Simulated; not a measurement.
**C3H9FSi···Cl···NH4: density, localisation and related maps**

Input

```
crystal:
  periodic: [false, false, false]
  atoms:
    - {symbol: Si, position_ang: [-0.575884, 0.155006, 0.110837]}
    - {symbol: Cl, position_ang: [1.456870, 1.512054, -0.002104]}
    - {symbol: C, position_ang: [-1.748960, -0.193879, -1.321255]}
    - {symbol: C, position_ang: [-1.323620, 1.800347, 0.710007]}
    - {symbol: C, position_ang: [-0.706381, -0.888764, 1.666531]}
    - {symbol: H, position_ang: [2.026047, -1.127920, -0.811508]}
    - {symbol: F, position_ang: [0.568501, -1.029497, -0.620717]}
    - {symbol: H, position_ang: [2.822522, 0.226461, -0.540923]}
    - {symbol: N, position_ang: [3.034673, -0.773284, -0.843763]}
    - {symbol: H, position_ang: [-1.782664, -1.251018, -1.588927]}
    - {symbol: H, position_ang: [-1.409835, 0.358910, -2.204033]}
    - {symbol: H, position_ang: [-2.757900, 0.156683, -1.092069]}
    - {symbol: H, position_ang: [-2.373932, 1.610951, 0.964528]}
    - {symbol: H, position_ang: [-0.819004, 2.193200, 1.594773]}
    - {symbol: H, position_ang: [-1.297838, 2.572465, -0.062587]}
    - {symbol: H, position_ang: [-0.682027, -1.959193, 1.456133]}
    - {symbol: H, position_ang: [-1.622950, -0.650479, 2.211615]}
    - {symbol: H, position_ang: [0.131582, -0.654520, 2.330859]}
    - {symbol: H, position_ang: [3.634194, -1.248774, -0.180016]}
    - {symbol: H, position_ang: [3.426506, -0.808749, -1.777380]}
basis:
  gaussian: {orbitals: def2-TZVPP}
hamiltonian: {xc: pbe0, dispersion: d4}
output: {orbitals: {seedname: orbitals}}
```

Run with:

```sh
dft run in.yaml --threads 4 --pin off --events-out ev --progress --plain --max-ram 66560MiB --backend cuda --devices 0, --max-vram 37GiB
```

A transition-state structure; geometry: PBE0-D4/def2-TZVP.

Computed with RKS PBE0-D4/def2-TZVPP.

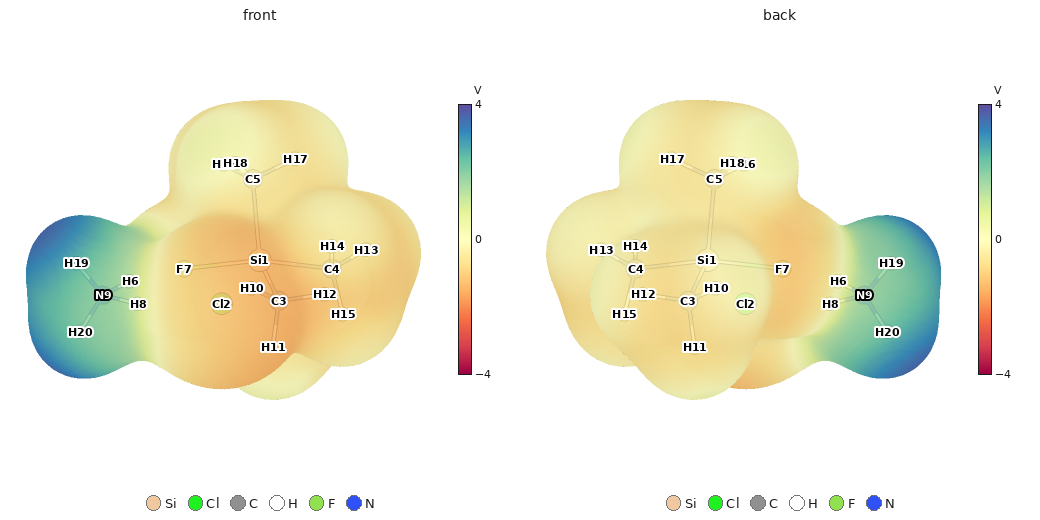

Figure 1. The molecular electrostatic potential painted on the density surface at 0.002 e/bohr³, seen from the front and from behind; the colour scale runs from red (negative) to blue (positive).

Where is the surface potential most negative and most positive?

Answer. The most negative region (about −1.5 V, or −35 kcal/mol for a unit charge) lies over Cl2, the most positive (about +3.6 V, or +83 kcal/mol for a unit charge) over H19 and H20.

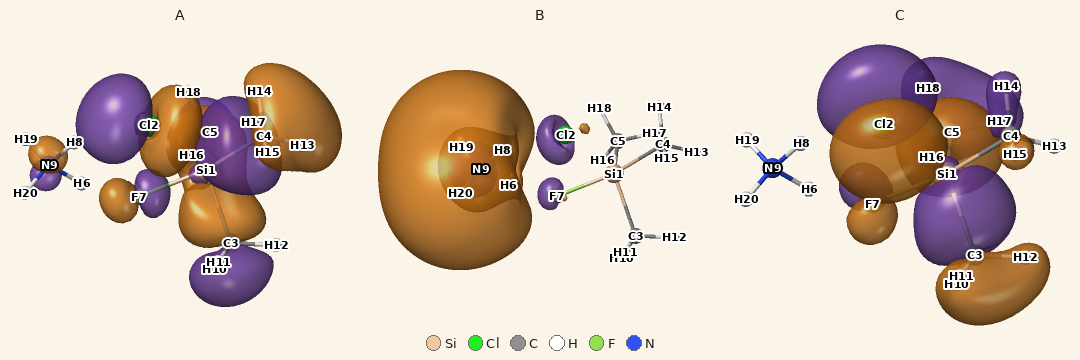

Figure 2. Three frontier orbitals at ±0.06 Å⁻³ᐟ² (orange and purple are the two phases), in no order.

Order the three orbitals by energy and name them.

Answer. C is the HOMO−1 (−7.67 eV). Its weight (Hirshfeld) is mainly on Cl2 (about 35 %), C5 (about 20 %), C3 (about 15 %) and Si1 (about 15 %). A is the HOMO (−6.66 eV). It lies mainly on C4 (about 35 %), Si1 (about 15 %), Cl2 (about 15 %) and C3 (about 10 %). B is the LUMO (−0.28 eV). It lies mainly on H19 (about 30 %), H20 (about 30 %) and N9 (about 20 %).

What is the HOMO–LUMO gap?

Answer. 6.38 eV between the orbital energies.

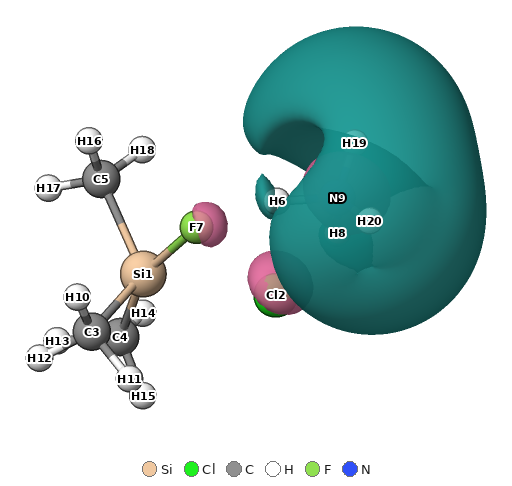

Figure 3. The LUMO at ±0.08 Å⁻³ᐟ² (teal and pink are the two phases), seen at an oblique angle.

Where does this orbital lie, and at what energy?

Answer. Its weight (Hirshfeld) is mainly on H19 (about 30 %), H20 (about 30 %) and N9 (about 20 %). Its energy is −0.28 eV.

Time and hardware: the PBE0-D4/def2-TZVPP run behind this (20 atoms in its input) took 3.8 s of wall time on one NVIDIA H100 GPU, with 4 threads of AMD EPYC 7R13. The host and GPU were shared, and the program was a development build.
